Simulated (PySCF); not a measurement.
Run report: C₆H₁₁O (charge −1), NMR shielding calculation

- system: C₆H₁₁O, charge −1
- method: GIAO PBE0/pcSseg-1 NMR shielding, non-relativistic, gas phase (PySCF 2.14.0)

The geometry comes from this level: GFN2-xTB. Figures and captions count atoms from 1; the log counts them from 0 in places.

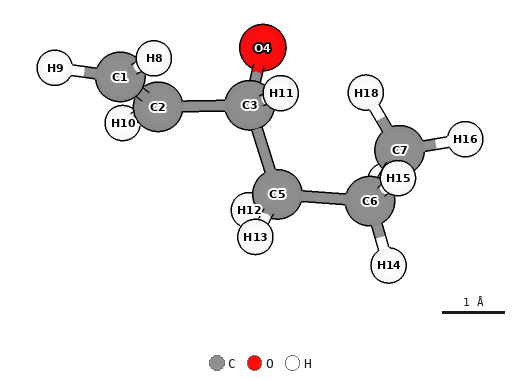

Figure 1. The structure as given in the input (ball-and-stick view, seen at a tilt; atoms are numbered from 1 in the order of the input).

**Input file**
```
{"job": {"xc": "PBE0", "basis": "pcSseg-1", "kind": "nmr", "pop": false}, "charge": -1, "multiplicity": 1}
C      3.171876    -0.163265     0.214753
C      1.951052    -0.059638     0.723622
C      0.696133     0.323614    -0.041577
O      0.420121     1.577114     0.287219
C     -0.422641    -0.742147     0.283875
C     -1.681705    -0.526142    -0.548882
C     -2.349868     0.786812    -0.158683
H      3.339235    -0.155935    -0.852498
H      4.064822    -0.232971     0.826928
H      1.823371    -0.038779     1.801301
H      0.916164     0.179893    -1.150337
H     -0.672163    -0.665533     1.345575
H     -0.013324    -1.742829     0.093980
H     -2.378167    -1.371993    -0.428519
H     -1.396214    -0.485554    -1.605096
H     -3.069732     1.116043    -0.909527
H     -2.863982     0.687431     0.797317
H     -1.543737     1.520197    -0.047930
```

The first line tells a small driver script what to run in PySCF; the rest is the geometry in Å.

Hardware: 1 CPU thread, shared host.

Launched with:
```bash
OMP_NUM_THREADS=1 python <driver script> task.json out
```

**Log**
```
coarse grid: 14424 points
cycle   1  E = -309.7461660975  dE =  7.257e-01  |g| = 1.013e+00  |ddm| = 3.606e+00
cycle   2  E = -306.2552402839  dE =  3.491e+00  |g| = 3.166e+00  |ddm| = 1.357e+01
cycle   3  E = -309.9088882174  dE = -3.654e+00  |g| = 5.260e-01  |ddm| = 1.343e+01
cycle   4  E = -309.9753550982  dE = -6.647e-02  |g| = 1.839e-01  |ddm| = 7.518e-01
cycle   5  E = -309.9837814277  dE = -8.426e-03  |g| = 4.433e-02  |ddm| = 2.515e-01
cycle   6  E = -309.9841041530  dE = -3.227e-04  |g| = 2.350e-02  |ddm| = 6.067e-02
cycle   7  E = -309.9842361377  dE = -1.320e-04  |g| = 5.531e-03  |ddm| = 2.299e-02
cycle   8  E = -309.9842423739  dE = -6.236e-06  |g| = 1.755e-03  |ddm| = 5.930e-03
final grid: 137552 points
cycle   9  E = -310.0392684490  dE = -3.631e-05  |g| = 1.143e-02  |ddm| = 3.234e-02
cycle  10  E = -310.0392140089  dE =  5.444e-05  |g| = 2.003e-02  |ddm| = 3.314e-02
cycle  11  E = -310.0392950482  dE = -8.104e-05  |g| = 2.692e-03  |ddm| = 2.624e-02
cycle  12  E = -310.0392966491  dE = -1.601e-06  |g| = 2.136e-04  |ddm| = 3.794e-03
cycle  13  E = -310.0392966581  dE = -9.014e-09  |g| = 8.906e-05  |ddm| = 3.591e-04
cycle  14  E = -310.0392966599  dE = -1.762e-09  |g| = 2.984e-05  |ddm| = 1.135e-04
cycle  15  E = -310.0392966601  dE = -2.344e-10  |g| = 7.908e-06  |ddm| = 3.994e-05
```

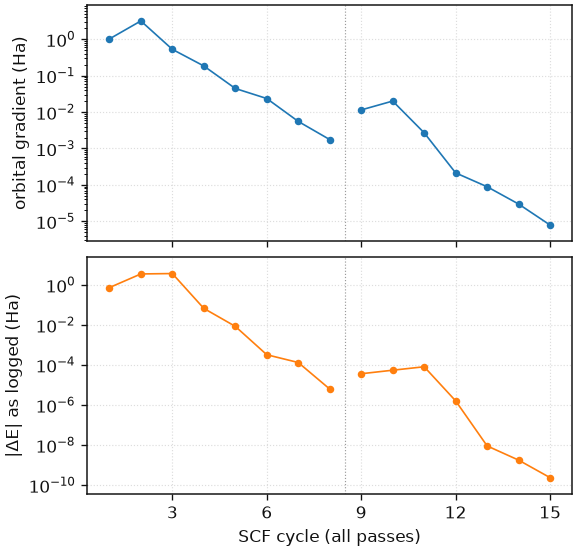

Figure 2. Convergence of the self-consistent field: orbital gradient and size of the energy change against the SCF cycle. The dotted line marks the change from a coarse to the final integration grid. The first 8 cycles use a coarse grid, the final grid takes over at cycle 9, and the field converges after 15 cycles in all.

```
converged SCF energy = -310.0392966601

GIAO shielding tensors (ppm)
atom      isotropic    diamagn.    paramagn.     s11        s22        s33       span
  0 C       92.981     252.989    -160.008      2.170    117.314    159.460    157.291
  1 C       21.147     255.794    -234.646   -112.418     43.457    132.402    244.819
  2 C       88.514     233.008    -144.495     74.504     78.881    112.157     37.653
  3 O      161.077     399.069    -237.991    -15.458    242.804    255.885    271.342
  4 C      139.514     251.086    -111.572    119.304    143.790    155.447     36.143
  5 C      154.829     245.394     -90.565    145.628    151.534    167.326     21.698
  6 C      170.814     246.919     -76.105    158.558    171.317    182.567     24.009
  7 H       27.473      32.783      -5.310     24.910     25.687     31.821      6.911
  8 H       27.833      29.051      -1.218     25.795     25.904     31.800      6.005
  9 H       25.827      32.284      -6.457     20.456     27.486     29.540      9.085
 10 H       26.013      30.778      -4.765     22.926     24.934     30.178      7.251
 11 H       31.263      33.564      -2.301     27.778     31.108     34.904      7.126
 12 H       30.628      33.156      -2.528     27.039     30.883     33.961      6.923
 13 H       29.967      30.494      -0.527     24.933     28.757     36.212     11.279
 14 H       30.020      31.768      -1.748     26.573     29.244     34.245      7.672
 15 H       31.617      29.379       2.239     27.160     29.413     38.279     11.119
 16 H       31.599      30.480       1.119     28.060     29.699     37.039      8.978
 17 H       25.250      28.521      -3.272     15.284     25.360     35.105     19.820
```

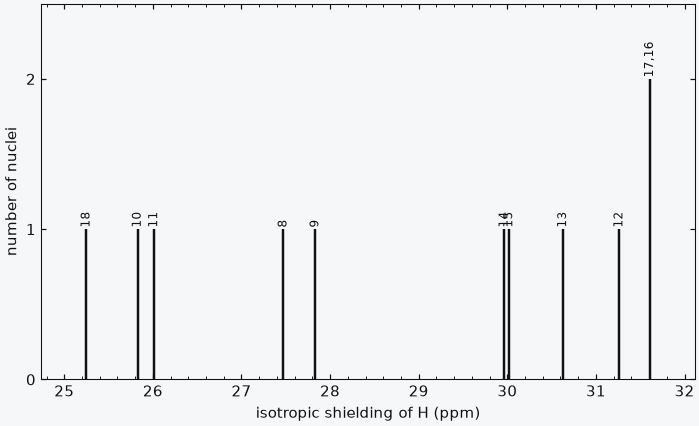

Figure 3. Isotropic shieldings of the hydrogen nuclei in this fixed geometry, labelled by atom number; shielding grows to the right, so chemical shift grows to the left. The least shielded is H18 (25.2 ppm), the most shielded H16 (31.6 ppm).

**Results in brief**

```csv
quantity,value
outcome,converged
total energy,−310.039297 hartree
HOMO,0.07 eV
LUMO,5.22 eV
"isotropic shielding, C",21.1 to 170.8 ppm
"isotropic shielding, O",161.1 ppm
"isotropic shielding, H",25.2 to 31.6 ppm
wall time,15 s
peak memory,0.8 GiB
```

The highest filled orbital lies above zero: either the extra electron isn't bound at this level, or the self-interaction error of the functional lifts the level.

Hardware used: one thread of Intel Xeon 6975P-C. The machine was shared with other jobs.
